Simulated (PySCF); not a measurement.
Geometry relaxation, with input and output: BF (charge +1)

System: BF (13768-60-0), charge +1, multiplicity 2.
Method: PBE/def2-TZVP, UKS (PySCF 2.14.0).

The atoms were displaced at random from an optimised geometry. The geometry is that of the parent species in another charge or spin state.

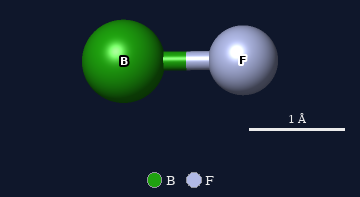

The starting structure (ball-and-stick view, seen on its broad side).

The input (job.py):
```python
from pyscf import gto, dft, symm
from pyscf.hessian import thermo
from pyscf.geomopt.geometric_solver import kernel as optimise

mol = gto.M(
    atom=[
    ('B', (0.034551, 0.008609, -0.012289)),
    ('F', (0.017977, -0.026483, 1.249928)),
],
    spin=1,
    charge=1,
    verbose=3,
    max_memory=1860,
    basis='def2-tzvp',
)

mf = dft.UKS(mol)
mf.xc = 'pbe'
mf.conv_tol = 1e-10
mf.grids.level = 4
mf = mf.newton()
converged, mol_eq = optimise(mf, maxsteps=80)
print('converged:', converged)
print(mol_eq.tostring())

mf.reset(mol_eq)
mol = mol_eq
mf.kernel()
etot = mf.e_tot
print('E(%s) = %.9f' % ('PBE', etot))
hess = mf.Hessian().kernel()
modes = thermo.harmonic_analysis(mol, hess)
thermo.dump_normal_mode(mol, modes)
symm.geom.TOLERANCE = 1e-3  # for the symmetry number
th = thermo.thermo(mf, modes['freq_au'], 298.15, 101325)
thermo.dump_thermo(mol, th)
```

Run on 1 thread of Arm Neoverse V1, 24 GiB of memory available, shared host.

Command:
```bash
OMP_NUM_THREADS=1 python job.py
```

What the program printed:
```
#|     Arguments passed to driver run_optimizer():      |#
customengine              <pyscf.geomopt.geometric_solver.PySCFEngine object>
maxiter                   80
----------------------------------------------------------
Custom engine selected.
Bonds will be generated from interatomic distances less than 1.20 times sum of covalent radii
6 internal coordinates being used (instead of 6 Cartesians)
Internal coordinate system (atoms numbered from 1):
Distance 1-2
Translation-X 1-2
Translation-Y 1-2
Translation-Z 1-2
Rotation-A 1-2
Rotation-B 1-2
Rotation-C 1-2
<class 'geometric.internal.Distance'> : 1
<class 'geometric.internal.TranslationX'> : 1
<class 'geometric.internal.TranslationY'> : 1
<class 'geometric.internal.TranslationZ'> : 1
<class 'geometric.internal.RotationA'> : 1
<class 'geometric.internal.RotationB'> : 1
<class 'geometric.internal.RotationC'> : 1
> ===== Optimization Info: ====
> Job type: Energy minimization
> Maximum number of optimization cycles: 80
> Initial / maximum trust radius (Angstrom): 0.100 / 0.300
> Convergence Criteria:
> Will converge when all 5 criteria are reached:
>  |Delta-E| < 1.00e-06
>  RMS-Grad  < 3.00e-04
>  Max-Grad  < 4.50e-04
>  RMS-Disp  < 1.20e-03
>  Max-Disp  < 1.80e-03
> === End Optimization Info ===

Geometry optimization cycle 1
Cartesian coordinates (Angstrom)
 Atom        New coordinates             dX        dY        dZ
   B   0.034551   0.008609  -0.012289    0.000000  0.000000  0.000000
   F   0.017977  -0.026483   1.249928    0.000000  0.000000  0.000000

WARN: Mole.unit (angstrom) is changed to Bohr

WARN: HOMO -0.255127883480387 >= LUMO -0.255127883480391

converged SCF energy = -124.177330058861  <S^2> = 0.75412133  2S+1 = 2.0041171
--------------- SecondOrderUKS_Scanner gradients ---------------
         x                y                z
0 B     0.0005940155     0.0012576632    -0.0452342751
1 F    -0.0005934075    -0.0012570709     0.0452324180
----------------------------------------------
cycle 1: E = -124.177330059  dE = -124.177  norm(grad) = 0.0639998
Step    0 : Gradient = 4.525e-02/4.526e-02 (rms/max) Energy = -124.1773300589
Hessian Eigenvalues: 5.00000e-02 5.00000e-02 5.00000e-02 ... 5.00000e-02 5.00000e-02 7.86765e-01

Geometry optimization cycle 2
Cartesian coordinates (Angstrom)
 Atom        New coordinates             dX        dY        dZ
   B   0.034350   0.008185   0.002943   -0.000201 -0.000424  0.015232
   F   0.018165  -0.026071   1.234736    0.000188  0.000412 -0.015192
converged SCF energy = -124.178959861146  <S^2> = 0.75389125  2S+1 = 2.0038875
--------------- SecondOrderUKS_Scanner gradients ---------------
         x                y                z
0 B     0.0001341091     0.0002837776    -0.0102003694
1 F    -0.0001335336    -0.0002830721     0.0102019450
----------------------------------------------
cycle 2: E = -124.178959861  dE = -0.0016298  norm(grad) = 0.0144334
Step    1 : Displace = 1.522e-02/1.522e-02 (rms/max) Trust = 1.000e-01 (=) Grad = 1.021e-02/1.021e-02 (rms/max) E (change) = -124.1789598611 (-1.630e-03) Quality = 1.252
Hessian Eigenvalues: 5.00000e-02 5.00000e-02 5.00000e-02 ... 5.00000e-02 5.00000e-02 6.09332e-01

Geometry optimization cycle 3
Cartesian coordinates (Angstrom)
 Atom        New coordinates             dX        dY        dZ
   B   0.034291   0.008059   0.007351   -0.000060 -0.000125  0.004408
   F   0.018209  -0.025965   1.230284    0.000044  0.000106 -0.004451
converged SCF energy = -124.17903436013  <S^2> = 0.75382579  2S+1 = 2.0038221
--------------- SecondOrderUKS_Scanner gradients ---------------
         x                y                z
0 B    -0.0000186578    -0.0000395240     0.0014248127
1 F     0.0000191353     0.0000401129    -0.0014233356
----------------------------------------------
cycle 3: E = -124.17903436  dE = -7.4499e-05  norm(grad) = 0.00201491
Step    2 : Displace = 4.432e-03/4.432e-03 (rms/max) Trust = 1.414e-01 (+) Grad = 1.425e-03/1.425e-03 (rms/max) E (change) = -124.1790343601 (-7.450e-05) Quality = 0.872
Hessian Eigenvalues: 5.00000e-02 5.00000e-02 5.00000e-02 ... 5.00000e-02 5.00000e-02 6.94395e-01

Geometry optimization cycle 4
Cartesian coordinates (Angstrom)
 Atom        New coordinates             dX        dY        dZ
   B   0.034297   0.008073   0.006796    0.000006  0.000013 -0.000556
   F   0.018194  -0.025989   1.230813   -0.000014 -0.000024  0.000529
converged SCF energy = -124.179035783089  <S^2> = 0.75383408  2S+1 = 2.0038304
--------------- SecondOrderUKS_Scanner gradients ---------------
         x                y                z
0 B     0.0000005603     0.0000011328    -0.0000364256
1 F    -0.0000000685    -0.0000005215     0.0000379727
----------------------------------------------
cycle 4: E = -124.179035783  dE = -1.42296e-06  norm(grad) = 5.26367e-05
Step    3 : Displace = 5.429e-04/5.429e-04 (rms/max) Trust = 2.000e-01 (+) Grad = 3.722e-05/3.798e-05 (rms/max) E (change) = -124.1790357831 (-1.423e-06) Quality = 0.974
Hessian Eigenvalues: 4.99981e-02 5.00000e-02 5.00000e-02 ... 5.00000e-02 5.00000e-02 7.12543e-01

Geometry optimization cycle 5
Cartesian coordinates (Angstrom)
 Atom        New coordinates             dX        dY        dZ
   B   0.034295   0.008071   0.006794   -0.000002 -0.000002 -0.000002
   F   0.018185  -0.026000   1.230783   -0.000009 -0.000010 -0.000030
converged SCF energy = -124.179035784011  <S^2> = 0.75383368  2S+1 = 2.00383
--------------- SecondOrderUKS_Scanner gradients ---------------
         x                y                z
0 B     0.0000000844     0.0000001144     0.0000007044
1 F     0.0000004073     0.0000004961     0.0000008415
----------------------------------------------
cycle 5: E = -124.179035784  dE = -9.22242e-10  norm(grad) = 1.27928e-06
```

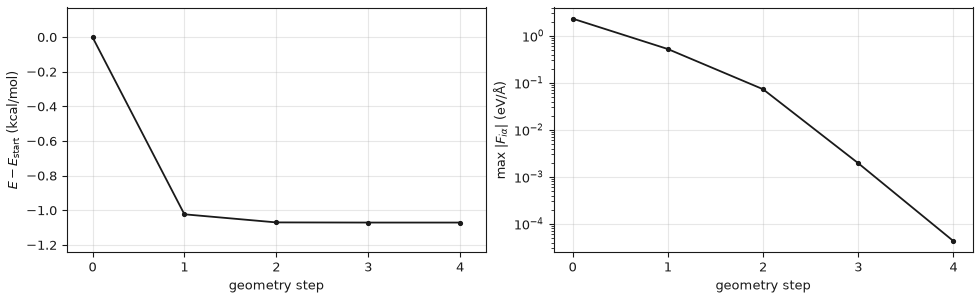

Progress of the relaxation, step by step (steps are counted from 0).

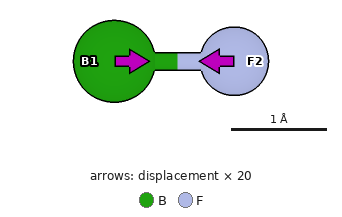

The starting structure with the displacements as pink arrows, magnified 20 times (ball-and-stick view, seen on its broad side). The two geometries are laid on each other by the best rigid fit. The largest moves after the best rigid fit, 0.019 Å, are those of B1 and F2. Largest moves by element: B 0.019 Å, F 0.019 Å. Among the contacts that change: B1–F2 1.263 → 1.225 Å. Over 4 geometry steps the energy falls by 1.07 kcal/mol. Largest force component: 2.3 eV/Å at the start, under 0.0001 eV/Å at the end. (Atoms are counted from 1 in the order of the input.)

```
Step    4 : Displace = 1.381e-05/1.381e-05 (rms/max) Trust = 2.828e-01 (+) Grad = 9.046e-07/1.058e-06 (rms/max) E (change) = -124.1790357840 (-9.222e-10) Quality = 0.919
Hessian Eigenvalues: 4.99981e-02 5.00000e-02 5.00000e-02 ... 5.00000e-02 5.00000e-02 7.12543e-01
Converged! =D

converged: True
B           0.03429529        0.00807067        0.00679354
F           0.01818549       -0.02599955        1.23078342

WARN: HOMO -0.255346805228207 >= LUMO -0.255346805228211

converged SCF energy = -124.179035784005  <S^2> = 0.75383383  2S+1 = 2.0038302
E(PBE) = -124.179035784
Mode                                 0
Irrep
Freq [cm^-1]                     1650.1763
Reduced mass [au]                  12.8127
Force const [Dyne/A]               20.5566
Char temp [K]                    2374.2364
Normal mode                   x     y     z
       0   B                 0.00  0.01 -0.24
       1   F                -0.00 -0.00  0.14
temperature 298.1500 [K]
pressure 101325.00 [Pa]
Rotational constants [GHz] inf 48.91544 48.91544
Symmetry number 1
Zero-point energy (ZPE) 0.00376 [Eh]   9870.246 [J/mol]
                           tot       elec      trans        rot        vib
Entropy [J/mol/K]       205.465      5.763    151.085     48.591      0.026
Cv [J/mol/K]             20.970      0.000     12.472      8.314      0.184
Cp [J/mol/K]             29.284      0.000     20.786      8.314      0.184
Internal energy [J/mol]                      3718.434   2478.956   9877.119
Internal energy [Eh]   -124.17291  -124.17904
Enthalpy [J/mol]                             6197.391   2478.956   9877.119
Enthalpy [Eh]          -124.17197
Gibbs free energy [J/mol]                  -38848.481 -12008.598   9869.384
Gibbs free energy [Eh] -124.19530
```

Trajectory as extended XYZ (Å, eV, eV/Å), 5 frames, from step=0 to step=4:
```
2
Properties=species:S:1:pos:R:3:forces:R:3 step=0 energy=-3379.03729
B     0.0346    0.0086   -0.0123   -0.0305  -0.0647   2.3260
F     0.0180   -0.0265    1.2499    0.0305   0.0646  -2.3259
2
Properties=species:S:1:pos:R:3:forces:R:3 step=1 energy=-3379.08164
B     0.0343    0.0082    0.0029   -0.0069  -0.0146   0.5245
F     0.0182   -0.0261    1.2347    0.0069   0.0146  -0.5246
2
Properties=species:S:1:pos:R:3:forces:R:3 step=2 energy=-3379.08367
B     0.0343    0.0081    0.0074    0.0010   0.0020  -0.0733
F     0.0182   -0.0260    1.2303   -0.0010  -0.0021   0.0732
2
Properties=species:S:1:pos:R:3:forces:R:3 step=3 energy=-3379.08371
B     0.0343    0.0081    0.0068    0.0000  -0.0001   0.0019
F     0.0182   -0.0260    1.2308    0.0000   0.0000  -0.0020
2
Properties=species:S:1:pos:R:3:forces:R:3 step=4 energy=-3379.08371
B     0.0343    0.0081    0.0068    0.0000   0.0000   0.0000
F     0.0182   -0.0260    1.2308    0.0000   0.0000   0.0000
```

Results in brief:

- outcome: converged
- total energy: −124.179036 hartree
- basis functions: 62
- ⟨S²⟩: 0.754
- zero-point energy: 0.003759 hartree
- wavenumbers, lowest and highest: 1650 cm⁻¹
- wall time: 64 s
- peak memory: 0.95 GiB

Notes:

The record of the run, not the program, notes: dipole of an ion depends on the origin.
